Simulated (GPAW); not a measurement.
**Collinear magnetic orders of Fe3 Cr2 Fe3 001 with GPAW**

Wanted: the moments of Fe3 Cr2 Fe3 001 and the energy of each order that was tried.

Main program and level: GPAW 26.7.0; PBE; plane waves with GPAW's PAW setups, scalar-relativistic.

### Step 1. Set-up

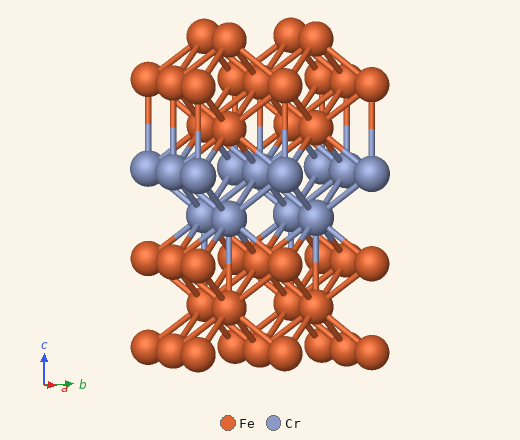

The starting structure, seen from the side, with the c axis up (iron orange, chromium light blue). 2×2×1 cells are drawn. Some periodic images of atoms are drawn too.

The cell holds 8 atoms: 6 Fe and 2 Cr. Its edges and angles: a = 2.884 Å, b = 2.884 Å, c = 21.979 Å, α = 90.0°, β = 90.0°, γ = 90.0°. ideal sites on the substrate's mesh, layer spacings from atomic volumes, unrelaxed, 12 A of vacuum. Vacuum lies along c.

### Step 2. Run 1 (ferro ++++++)

Parallel moments need no larger cell; this start tests for a ferromagnetic state only.

The input, order1.py:

```python
import json
import numpy as np
from ase import Atoms
from ase.parallel import paropen, parprint
from gpaw import GPAW

atoms = Atoms(['Fe', 'Fe', 'Fe', 'Cr', 'Cr', 'Fe', 'Fe', 'Fe'],
    cell=[[2.884, 0.0, 0.0],
         [0.0, 2.884, 0.0],
         [0.0, 0.0, 21.979]],
    scaled_positions=[[0.0, 0.0, 0.272988],
         [0.5, 0.5, 0.337536],
         [0.0, 0.0, 0.402084],
         [0.5, 0.5, 0.467179],
         [0.0, 0.0, 0.532821],
         [0.5, 0.5, 0.597916],
         [0.0, 0.0, 0.662464],
         [0.5, 0.5, 0.727012]],
    pbc=True,
    magmoms=[2.6, 2.6, 2.6, 0.0, 0.0, 2.6, 2.6, 2.6])
atoms.calc = GPAW(mode={'name': 'pw', 'ecut': 450},
    xc='PBE',
    kpts={'size': (20, 20, 1), 'gamma': True},
    occupations={'name': 'fermi-dirac', 'width': 0.05},
    convergence={'density': 1e-05, 'energy': 1e-05},
    maxiter=250,
    mixer={'name': 'pulay', 'beta': 0.03, 'nmaxold': 8, 'weight': 100},
    symmetry={'tolerance': 1e-4},
    txt='order1.txt')
e = atoms.get_potential_energy(force_consistent=True)
res = {'free_energy': e, 'energy_sigma0': atoms.get_potential_energy(), 'fermi_energy': atoms.calc.get_fermi_level()}
res['moments'] = atoms.get_magnetic_moments().tolist()
res['total'] = atoms.get_magnetic_moment()
parprint('site moments (muB):', np.round(res['moments'], 3))
parprint(f"total moment: {res['total']:.3f} muB")
parprint(f'free energy: {e:.6f} eV')
atoms.calc.write('order1.gpw')
with paropen('results.json', 'w') as f:
    json.dump(res, f)
```

On the command line:

```
OMP_NUM_THREADS=1 mpirun -n 4 gpaw python order1.py > order1.log
```

Numbers of over 12 decimals in the logs are rounded to 6 here.

Log:

```text
site moments (muB): [ 2.924  2.399  2.106 -0.249 -0.249  2.106  2.399  2.924]
total moment: 14.547 muB
free energy: -69.665350 eV

--- order1.txt ---
Input parameters:
  mode=PW(ecut=450),
  convergence={'density': 1e-05, 'energy': 1e-05},
  kpts=MonkhorstPack(size=(20, 20, 1), gamma=True),
  maxiter=250,
  mixer=Pulay(name='pulay', nmaxold=8, beta=0.03, weight=100, sigma=0.015, g_ss=None),
  occupations=Occupations(name='fermi-dirac', width=0.05),
  symmetry=Symmetry(tolerance=0.0001),
  xc=XC(name='PBE')

Diagonalizing LCAO Hamiltonian
Converting LCAO to pw mode
   .------.
  /|      |
 * |      |
 | |      |
 | |      |
 | |      |
 | |      |
 | |      |
 | |  Fe  |
 | |      |
 | |      |
 Fe|      |
 | |  Fe  |
 | |      |
 | |      |
 Cr|  Cr  |
 | |      |
 | |      |
 Fe|      |
 | |  Fe  |
 | |      |
 | |      |
 Fe|      |
 | |      |
 | |      |
 | |      |
 | |      |
 | .------.
 |/      /
 *------*

Atoms  # Å, Bohr magnetons
|   | symbol |        x |        y |         z |    initial magnetic moments |
|---|--------|----------|----------|-----------|-----------------------------|
| 0 |     Fe | 0.000000 | 0.000000 |  6.000003 | ( 0.0000,  0.0000,  2.6000) |
| 1 |     Fe | 1.442000 | 1.442000 |  7.418704 | ( 0.0000,  0.0000,  2.6000) |
| 2 |     Fe | 0.000000 | 0.000000 |  8.837404 | ( 0.0000,  0.0000,  2.6000) |
| 3 |     Cr | 1.442000 | 1.442000 | 10.268127 | ( 0.0000,  0.0000,  0.0000) |
| 4 |     Cr | 0.000000 | 0.000000 | 11.710873 | ( 0.0000,  0.0000,  0.0000) |
| 5 |     Fe | 1.442000 | 1.442000 | 13.141596 | ( 0.0000,  0.0000,  2.6000) |
| 6 |     Fe | 0.000000 | 0.000000 | 14.560296 | ( 0.0000,  0.0000,  2.6000) |
| 7 |     Fe | 1.442000 | 1.442000 | 15.978997 | ( 0.0000,  0.0000,  2.6000) |

Unit cell  # Å
| periodic |        x |        y |         z |   lengths |    angles |
|----------|----------|----------|-----------|-----------|-----------|
|      yes | 2.884000 | 0.000000 |  0.000000 |  2.884000 | 90.000000 |
|      yes | 0.000000 | 2.884000 |  0.000000 |  2.884000 | 90.000000 |
|      yes | 0.000000 | 0.000000 | 21.979000 | 21.979000 | 90.000000 |

Number of symmetries: 8

BZ-sampling:
  Number of BZ points: 400
  Number of IBZ points: 66

  Monkhorst-Pack size: [20, 20, 1]
  Monkhorst-Pack shift: [0.025, 0.025, 0.0]

K-points  # in reciprocal-cell coordinates
|     |                                coordinates |     weight |
|-----|--------------------------------------------|------------|
|   0 | ( -0.00000000,  -0.00000000,   0.00000000) | 0.00250000 |
|   1 | (  0.05000000,  -0.00000000,   0.00000000) | 0.01000000 |
|   2 | (  0.05000000,   0.05000000,   0.00000000) | 0.01000000 |
|   3 | (  0.10000000,  -0.00000000,   0.00000000) | 0.01000000 |
|   4 | (  0.10000000,   0.05000000,   0.00000000) | 0.02000000 |
|   5 | (  0.10000000,   0.10000000,   0.00000000) | 0.01000000 |
|   6 | (  0.15000000,  -0.00000000,   0.00000000) | 0.01000000 |
|   7 | (  0.15000000,   0.05000000,   0.00000000) | 0.02000000 |
|   8 | (  0.15000000,   0.10000000,   0.00000000) | 0.02000000 |
|   9 | (  0.15000000,   0.15000000,   0.00000000) | 0.01000000 |
| ... |                                            |            |
|  65 | (  0.50000000,   0.50000000,   0.00000000) | 0.00250000 |

Plane wave coefficients: 3994
Cutoff: 450.000000 eV

Spin-components: 2 (collinear spins)
Bands:           50
Projectors:      48
Spin-degeneracy: 1
Datatype:        complex128

Parallelization:
  kpt:    4
  domain: 1
  band:   1

Density:
  Valence electrons: 60.0
  Components: 2
  Grid points: [ 15  15 108]
  Charge: 0.0  # |e|

Potential:
  Grid points: [ 15  15 108]

species:
  Fe:
    name:    Iron
    Z:       26.0
    valence: 8
    core:    18
    charge:  0.0  # [|e|]
    compensation charges:
      type: gauss
      rc: 0.33  # [Å]
      lmax: 2
    cutoffs:
      filter: 2.06  # [Å]
      core: 2.67  # [Å]
    projectors
    | kind |    occ | energy [eV] | rcut [Å] |
    |------|--------|-------------|----------|
    |   4s |  2.000 |      -5.291 |    1.164 |
    |   4p |  0.000 |      -1.326 |    1.058 |
    |   3d |  6.000 |      -7.505 |    1.058 |
    |    s |        |      21.920 |    1.164 |
    |    p |        |      25.885 |    1.058 |
    |    d |        |      19.706 |    1.058 |

    Using partial waves for Fe as LCAO basis

  Cr:
    name:    Chromium
    Z:       24.0
    valence: 6
    core:    18
    charge:  0.0  # [|e|]
    compensation charges:
      type: gauss
      rc: 0.35  # [Å]
      lmax: 2
    cutoffs:
      filter: 2.14  # [Å]
      core: 3.04  # [Å]
    projectors
    | kind |    occ | energy [eV] | rcut [Å] |
    |------|--------|-------------|----------|
    |   4s |  1.000 |      -4.007 |    1.164 |
    |   4p |  0.000 |      -0.989 |    1.217 |
    |   3d |  5.000 |      -2.913 |    1.111 |
    |    s |        |      23.205 |    1.164 |
    |    p |        |      26.223 |    1.217 |
    |    d |        |      24.299 |    1.111 |

    Using partial waves for Cr as LCAO basis

Reference energy: -264881.482499  # eV

eigensolver:
  PPCG
  Converge bands: occupied
  niter=2

density mixing:
  Pulay-Mixer
  Linear mixing parameters: 0.03
  Old densities: 8
  Fourier metric: weight=100, sigma=0.015

occupation numbers:
  Fermi-Dirac:
    width: 0.0500  # eV

poisson solver:
  ecut: 3600.000000  # eV

xc functional:
  name: PBE with 2 nearest neighbor stencil

convergence criteria:
- Maximum integral of absolute [dens]ity change: 1e-05 electrons / valence electron
- Maximum [total energy] change in last 3 cyles: 1e-05 eV / valence electron
- Maximum integral of absolute [eigenst]ate change: 4e-08 eV^2 / valence electron
maximum number of iterations: 250

SCF iterations
|iter     |      energy | eigst |  dens |  magmom |
|---------|-------------|-------|-------|---------|
|iter:   1|       0s |  -81.801564 | +0.48 |       | +15.6333|
|iter:   2|      11s |  -74.575352 | -0.81 | -0.52 | +15.5496|
|iter:   3|      21s |  -72.634232 | -1.27 | -0.70 | +15.5049|
|iter:   4|      32s |  -71.905039 | -1.95 | -0.75 | +15.4593|
|iter:   5|      43s |  -71.039450 | -1.45 | -0.84 | +15.3820|
|iter:   6|      53s |  -70.503478 | -2.15 | -0.82 | +15.3499|
|iter:   7|      64s |  -69.702174 | -0.94 | -0.88 | +15.1095|
|iter:   8|      75s |  -69.343307 | -1.86 | -1.00 | +15.1421|
|iter:   9|      85s |  -69.365120 | -2.67 | -1.13 | +15.1358|
|iter:  10|      96s |  -69.312398 | -2.14 | -1.13 | +15.0255|
[... 44 iterations left out ...]
|iter:  55|     527s |  -69.620697c| -8.38c| -4.44 | +14.5486|
|iter:  56|     532s |  -69.620696c| -8.47c| -4.50 | +14.5484|
|iter:  57|     537s |  -69.620695c| -8.38c| -4.59 | +14.5481|
|iter:  58|     542s |  -69.620695c| -8.65c| -4.69 | +14.5481|
|iter:  59|     547s |  -69.620695c| -8.91c| -4.71 | +14.5482|
|iter:  60|     552s |  -69.620695c| -9.12c| -4.70 | +14.5482|
|iter:  61|     557s |  -69.620695c| -8.34c| -4.71 | +14.5481|
|iter:  62|     562s |  -69.620694c| -8.43c| -4.79 | +14.5476|
|iter:  63|     567s |  -69.620694c| -8.86c| -4.95 | +14.5474|
|iter:  64|     572s |  -69.620694c| -9.26c| -5.02c| +14.5474|

Converged in 64 steps
Energy contributions relative to reference atoms: (reference = -264881.482499)

Energy contributions:
  Kinetic:           2.464894
  Coulomb:          -9.367613
  Zero:              1.267556
  External:          0.000000
  Xc:              -63.940875
  Entropy:          -0.089312
  Spinorbit:         0.000000
  ----------------------------
  Free energy:     -69.665350
  Extrapolated:    -69.620694

dipole moment: (-28.279794, -28.279794, -0.000408)  # |e|*Ang

Total magnetic moment: (0.000000, 0.000000, 14.547356)

Local magnetic moments
|        x |        y |         z |
|----------|----------|-----------|
| 0.000000 | 0.000000 |  2.924451 |  # Fe   0
| 0.000000 | 0.000000 |  2.398574 |  # Fe   1
| 0.000000 | 0.000000 |  2.105732 |  # Fe   2
| 0.000000 | 0.000000 | -0.248748 |  # Cr   3
| 0.000000 | 0.000000 | -0.248656 |  # Cr   4
| 0.000000 | 0.000000 |  2.105715 |  # Fe   5
| 0.000000 | 0.000000 |  2.398575 |  # Fe   6
| 0.000000 | 0.000000 |  2.924450 |  # Fe   7

Fermi level: 3.489
Eigenvalues  # (at kpt = [-0.000, -0.000, 0.000])
| band index |      eig [eV] | occ [0-1] |      eig [eV] | occ [0-1] |
|------------|---------------|-----------|---------------|-----------|
|          0 |        -4.510 |     1.000 |        -4.421 |     1.000 |
|        ... |               |           |               |           |
|         23 |         1.443 |     1.000 |         3.616 |     0.073 |
|         24 |         1.452 |     1.000 |         3.647 |     0.041 |
|         25 |         1.483 |     1.000 |         3.706 |     0.013 |
|         26 |         1.805 |     1.000 |         3.706 |     0.013 |
|         27 |         1.864 |     1.000 |         3.776 |     0.003 |
|         28 |         1.978 |     1.000 |         3.782 |     0.003 |
|         29 |         2.325 |     1.000 |         4.055 |     0.000 |
|         30 |         2.325 |     1.000 |         4.290 |     0.000 |
|         31 |         2.363 |     1.000 |         4.290 |     0.000 |
|         32 |         2.363 |     1.000 |         4.478 |     0.000 |
|         33 |         2.720 |     1.000 |         4.480 |     0.000 |
|         34 |         2.740 |     1.000 |         4.654 |     0.000 |
|         35 |         2.764 |     1.000 |         4.671 |     0.000 |
|         36 |         2.840 |     1.000 |         4.972 |     0.000 |
|         37 |         3.220 |     0.995 |         4.972 |     0.000 |
|         38 |         3.220 |     0.995 |         5.031 |     0.000 |
|        ... |               |           |               |           |
|         49 |         9.398 |     0.000 |         9.781 |     0.000 |

No gap
No difference between direct/indirect transitions
```

It took 9.8 min on 4 MPI ranks of Arm Neoverse V1, shared host; peak memory 1.3 GiB.

Spin moment in the augmentation sphere by atom:

```csv
atom,spin moment in the augmentation sphere (μB)
Fe1,2.92
Fe2,2.40
Fe3,2.11
Cr4,-0.25
Cr5,-0.25
Fe6,2.11
Fe7,2.40
Fe8,2.92
```

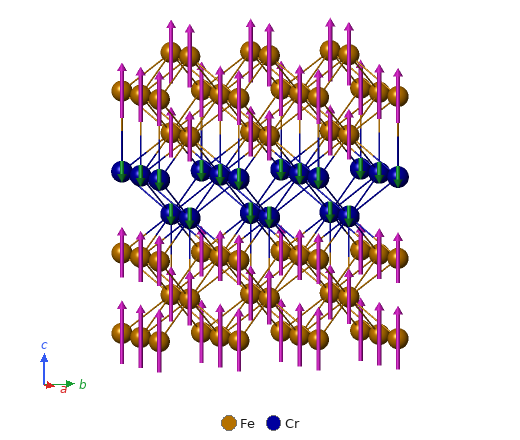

Spin moment in the augmentation sphere as arrows, the longest 2.92 μB. Up and down stand for the sign. Arrows give size and sign along the axis of quantisation, drawn up and down the page. Each arrow also spans its atom, so small moments look longer than they are. The two directions have two colours. 2×3×1 cells are drawn. Some periodic images of atoms are drawn too.

Numbers from this step:

```
magnetization : 14.55 μB
final state   : ferromagnetic
```

After 64 cycles the largest moment stands at 2.92 μB.

[end of part 1 of 2]

[Logs and program files are shortened in this print: banners, set-up blocks, solver, clock and traceback lines can be left out without a mark of their own.]

[Logs are printed without paths, hosts, clocks, repeated set-up lines and the standing remarks that a program may print on its own settings, such as how far it seeks lower states.]

[Hosts, paths, dates, database ids (printed as entryN), source tags and the programs' standing remarks are cut or masked in the printed files.]

[Where a cell is said to come from a database of computed structures, the database is the Materials Project.]
